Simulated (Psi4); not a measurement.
# CH2NOSi (SMILES O=C=N[SiH2]), step by step

Wanted: a structure relaxation (UBP86/def2-SVP), then the harmonic vibrations of CH2NOSi. 

The calculation is run with Psi4 1.11.

## (1) The molecule

CH2NOSi: 6 atoms, total charge 0, spin state doublet. SMILES: `O=C=N[SiH2]`. The coordinates come from a PBE0-D4/def2-TZVP relaxation. The run starts from this shape.

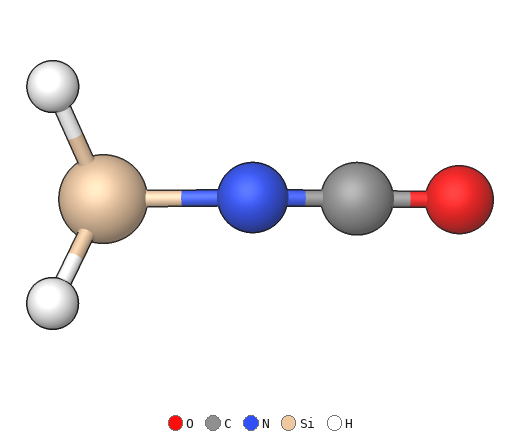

The structure, seen from a chosen angle (oxygen red, carbon grey, nitrogen blue, silicon light orange, hydrogen white).

## (2) A geometry optimisation at UBP86/def2-SVP (density fitting) (run 1)

run.py reads:

```python
import psi4

psi4.set_memory(1600000000)
psi4.set_num_threads(1)
psi4.core.set_output_file('output.dat', False)

geom = psi4.geometry("""
0 2
O      1.089700    -2.025700     1.610400
C      0.648500    -1.177800     0.945400
N      0.216300    -0.284900     0.279200
Si    -0.683300     0.591600    -0.875300
H      0.261300     1.214200    -1.839100
H     -1.490500     1.618700    -0.166800
""")

psi4.set_options(dict(basis='def2-SVP', reference='uks', geom_maxiter=60))

e_tot, wfn = psi4.optimize("bp86", return_wfn=True)
print('E =', round(e_tot, 9))
print(geom.to_string(dtype='xyz', units='Angstrom'))
```

On the command line:

```
$ python run.py
```

output.dat:

```text
gradient() will perform analytic gradient computation.

   => Loading Basis Set <=

    Name: DEF2-SVP
    Role: ORBITAL
    Keyword: BASIS

         ---------------------------------------------------------
                                   SCF
                              UKS Reference
                        1 Threads,   1525 MiB Core
         ---------------------------------------------------------

  ==> Geometry <==

    Molecular point group: c1
    Full point group: C1

    Geometry (in Angstrom), charge = 0, multiplicity = 2:

       Center              X                  Y                   Z               Mass
    ------------   -----------------  -----------------  -----------------  -----------------
         O            0.980170773317    -1.593452288643     1.408944869143    15.994914619570
         C            0.538970773317    -0.745552288643     0.743944869143    12.000000000000
         N            0.106770773317     0.147347711357     0.077744869143    14.003074004430
         SI          -0.792829226683     1.023847711357    -1.076755130857    27.976926534650
         H            0.151770773317     1.646447711357    -2.040555130857     1.007825032230
         H           -1.600029226683     2.050947711357    -0.368255130857     1.007825032230

  Running in c1 symmetry.

[... 139 lines left out ...]
   @DF-UKS iter   6:  -458.57461930625612   -2.51735e-03   1.36006e-04 DIIS/ADIIS
[... 104 lines left out ...]
 Dipole Y            :         -3.1079769            3.4804320            0.3724551
[... 301 lines left out ...]
   @S   Expected:                5.000000000E-01
[... 247 lines left out ...]
   @DF-UKS iter   4:  -458.57674849534726   -6.13349e-06   5.93102e-06 DIIS
[... 108 lines left out ...]
    Weights Tolerance      =       1.00E-15
[... 189 lines left out ...]
    Nuclear Repulsion Energy =            128.0644457294397967
[... 237 lines left out ...]
   @DF-UKS iter   8:  -458.57677250960307   -3.59819e-11   2.80515e-08 DIIS
[... 235 lines left out ...]
    Weights Tolerance      =       1.00E-15
[... 62 lines left out ...]
    VV10 Nonlocal Energy =                  0.0000000000000000
[... 245 lines left out ...]
   @S^2 Observed:                7.515173004E-01
[... 247 lines left out ...]
   @DF-UKS iter   3:  -458.57679233523032   -1.07142e-07   5.25688e-06 DIIS
[... 196 lines left out ...]
	                                 ==> Convergence Check <==
[... 1 line left out ...]
	Measures of convergence in internal coordinates in au.

	Criteria marked as inactive (o), active & met (*), and active & unmet ( ).

	----------------------------------------------------------------------------------------------
	   Step    Total Energy     Delta E     Max Force     RMS Force      Max Disp      RMS Disp
	----------------------------------------------------------------------------------------------
	  Convergence Criteria     1.00e-06 *    3.00e-04 *             o    1.20e-03 *             o
	----------------------------------------------------------------------------------------------
	     8    -458.57679239   -3.98e-07 *    4.29e-05 *    2.17e-05 o    3.69e-04 *    1.67e-04 o  ~
	----------------------------------------------------------------------------------------------

Next Geometry in Ang
	Fragment 1 (Ang)

	    O   1.0250701598  -1.5909175469   1.4559591317
	    C   0.5481495353  -0.7627273049   0.7577089834
	    N   0.0752918216   0.1053914578   0.0543047440
	   Si  -0.8071951425   1.0478641823  -1.0976597982
	    H   0.1700750501   1.6817229407  -2.0526118261
	    H  -1.6037037120   2.0910554297  -0.3587047317

    Final optimized geometry and variables:
    Molecular point group: c1
    Full point group: C1

    Geometry (in Angstrom), charge = 0, multiplicity = 2:

    O            1.025036693813    -1.590874289436     1.455904514431
    C            0.548077875513    -0.762730885758     0.757633391344
    N            0.075353652289     0.105559704253     0.054341706085
    SI          -0.807189552981     1.047953118497    -1.097673936068
    H            0.170195784110     1.681548321577    -2.052650453715
    H           -1.603786740502     2.090933189611    -0.358558718946

[set-up sections that repeat, and orbital energies of the middle runs, are left out above]
```

On the terminal:

```text
Some dependencies such as QCElemental have not yet finished migration to pydantic v2. If issues are encountered please downgrade pydantic or upgrade QCElemental as appropriate
Optimizer: Optimization complete!
E = -458.576792393
6
0 2 CH2NOSi
O                     1.025036693813    -1.590874289436     1.455904514431
C                     0.548077875513    -0.762730885758     0.757633391344
N                     0.075353652289     0.105559704253     0.054341706085
Si                   -0.807189552981     1.047953118497    -1.097673936068
H                     0.170195784110     1.681548321577    -2.052650453715
H                    -1.603786740502     2.090933189611    -0.358558718946
```

It took 60 s on 1 thread of AMD EPYC 7R43 (Zen 3), shared host; peak memory 0.47 GiB.

Step by step:

```
step  energy from the first frame kept (eV)  largest force (eV/Å)
   0                                 0.0000                1.9756
   1                                -0.0550                0.2913
   2                                -0.0564                0.1145
   3                                -0.0566                0.0492
   4                                -0.0570                0.1072
   5                                -0.0574                0.1055
   6                                -0.0576                0.0255
   7                                -0.0576                0.0027
```

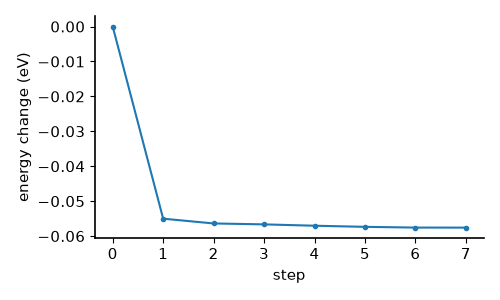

Energy along the run.

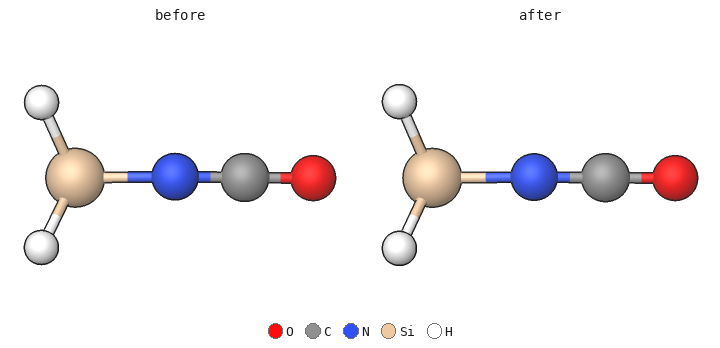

Before and after, at one scale.

After the run. Bond lengths: O1–C2 1.184 Å, C2–N3 1.213 Å, N3–Si4 1.730 Å, Si4–H5 1.506 Å, Si4–H6 1.506 Å. Angles: O1–C2–N3 178.7°, C2–N3–Si4 167.0°, N3–Si4–H5 108.7°, N3–Si4–H6 108.7°, H5–Si4–H6 111.3°.

## (3) The harmonic vibrations at UBP86/def2-SVP (density fitting) (run 2)

ch2nosi.inp reads:

```
memory 1.6 GB

molecule {
  0 2
  O      1.134566    -2.023122     1.657360
  C      0.657607    -1.194979     0.959089
  N      0.184883    -0.326688     0.255797
  Si    -0.697660     0.615705    -0.896219
  H      0.279725     1.249301    -1.851195
  H     -1.494258     1.658685    -0.157104
  symmetry c1
}

set {
  reference uks
  t 298.15
  rotational_symmetry_number 1
}

energy_value = frequency('bp86/def2-SVP')
```

On the command line:

```
$ psi4 -n 1 ch2nosi.inp ch2nosi.out
```

ch2nosi.out:

```text
Psi4 1.11 release

         ----------------------------------------------------------
                                   FINDIF
         ----------------------------------------------------------

  Using finite-differences of gradients to determine vibrational frequencies and
  normal modes. Resulting frequencies are only valid at stationary points.
    Generating geometries for use with 3-point formula.
    Displacement size will be 5.00e-03.
    Number of atoms is 6.
    Number of irreps is 1.
    Number of SALCs is 15.
    Translations projected? 1. Rotations projected? 0.
    Index of SALCs per irrep:
      1 :  0  1  2  3  4  5  6  7  8  9  10  11  12  13  14
    Number of SALCs per irrep:
      Irrep 1: 15
    Number of geometries (including reference) is 31.
    Number of displacements per irrep:
      Irrep 1: 30
 31 displacements needed ...

  //>>>>>>>>>>>>>>>>>>>>>>>>>>>>>>>>>>>//
  //    FiniteDifference Computations  //
  //<<<<<<<<<<<<<<<<<<<<<<<<<<<<<<<<<<<//

    -----------------------------------------------------------------------
                               Psi4 1.11 release

    h
    h
    h

    -----------------------------------------------------------------------

[... 458 lines left out ...]
                           Total Energy        Delta E     RMS |[F,P]|
[... 440 lines left out ...]
   @DF-UKS iter   5:  -458.57390525830772   -1.21369e-02   1.11141e-03 ADIIS/DIIS
[... 439 lines left out ...]
   @DF-UKS iter  11:  -458.57679205309910   -1.11305e-09   1.88711e-07 DIIS
[... 447 lines left out ...]
   @S^2 Expected:                7.500000000E-01
[... 449 lines left out ...]
    Nuclear Repulsion Energy =            128.0436595275386651
[... 439 lines left out ...]
    Total Energy =                       -458.5767916599193086
[... 586 lines left out ...]
   @DF-UKS iter SAD:  -458.15860885897308   -4.58159e+02   0.00000e+00
[... 331 lines left out ...]
   @DF-UKS iter   8:  -458.57679050098159   -7.93976e-06   1.40205e-05 DIIS
[... 423 lines left out ...]
  Energy and wave function converged.
[... 438 lines left out ...]
  @DF-UKS Final Energy:  -458.57679149527837
[... 426 lines left out ...]
    Total Energy =                       -458.5767916756582281
[... 636 lines left out ...]
    Translational S                         38.738 [cal/(mol K)]      162.081 [J/(mol K)]       0.06173356 [mEh/K] (mol. weight = 71.9906 [u], P = 101325.00 [Pa])
[... 40 lines left out ...]
  Enthalpy, H_trans = E_trans + k_B * T = E_trans + P * V
    Electronic contrib to H beyond E_e       0.000 [kcal/mol]        0.000 [kJ/mol]       0.00000000 [Eh]
    Translational contrib to H               1.481 [kcal/mol]        6.197 [kJ/mol]       0.00236046 [Eh]
    Rotational contrib to H                  0.889 [kcal/mol]        3.718 [kJ/mol]       0.00141628 [Eh]
    Vibrational contrib to H                19.017 [kcal/mol]       79.566 [kJ/mol]       0.03030512 [Eh]
  Correction H                              21.387 [kcal/mol]       89.482 [kJ/mol]       0.03408186 [Eh]
  Total H, Enthalpy at  298.15 [K]                                                     -458.54271053 [Eh]
  *** Absolute enthalpy, not an enthalpy of formation ***

  Gibbs free energy, G = H - T * S
    Electronic contrib to G beyond E_e      -0.411 [kcal/mol]       -1.718 [kJ/mol]      -0.00065446 [Eh]
    Translational contrib to G             -10.069 [kcal/mol]      -42.127 [kJ/mol]      -0.01604540 [Eh]
    Rotational contrib to G                 -6.149 [kcal/mol]      -25.726 [kJ/mol]      -0.00979843 [Eh]
    Vibrational contrib to G                16.187 [kcal/mol]       67.728 [kJ/mol]       0.02579623 [Eh]
  Correction G                              -0.441 [kcal/mol]       -1.843 [kJ/mol]      -0.00070205 [Eh]
  Total G, Gibbs energy at  298.15 [K]                                                 -458.57749445 [Eh]
  *** Absolute Gibbs energy, not a free energy of formation ***

    Psi4 run time: 0:04:36.54

[set-up sections that repeat, and orbital energies of the middle runs, are left out above]
```

On the terminal:

```text
Warning: used thermodynamics relations inappropriate for low-frequency modes: ['73.5980' '116.5086' '559.9801' '571.8252' '595.1207']
```

Run time: 4.6 min. Hardware: 1 thread of AMD EPYC 7R43 (Zen 3), shared host; peak memory 0.46 GiB.

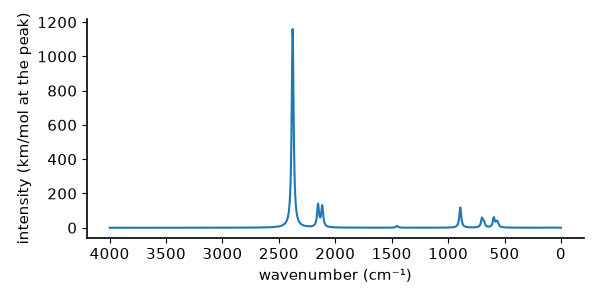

Harmonic infrared spectrum, unscaled, lines broadened by 10 cm⁻¹.

## (4) Outcome

```
                                                                        quantity             value
                                  run 1, UBP86/def2-SVP: total energy at the end     -458.57679 Eh
                                            run 1, UBP86/def2-SVP: dipole moment            1.80 D
                       run 1, UBP86/def2-SVP: HOMO energy (highest over α and β)          -5.33 eV
                        run 1, UBP86/def2-SVP: LUMO energy (lowest over α and β)          -3.82 eV
                                                     run 1, UBP86/def2-SVP: ⟨S²⟩             0.752
                               run 2, UBP86/def2-SVP: lowest harmonic wavenumber           74 cm⁻¹
                              run 2, UBP86/def2-SVP: highest harmonic wavenumber         2378 cm⁻¹
                                        run 2, UBP86/def2-SVP: zero-point energy       73.5 kJ/mol
run 2, UBP86/def2-SVP: ideal-gas entropy at 298.15 K (symmetry number 1 as used)  73.2 cal/(mol K)
```

**Reading.** The optimisation (run 1, UBP86/def2-SVP) took 8 steps and changed the energy by -0.058 eV. All 12 modes are real, so the shape is a minimum at this level.
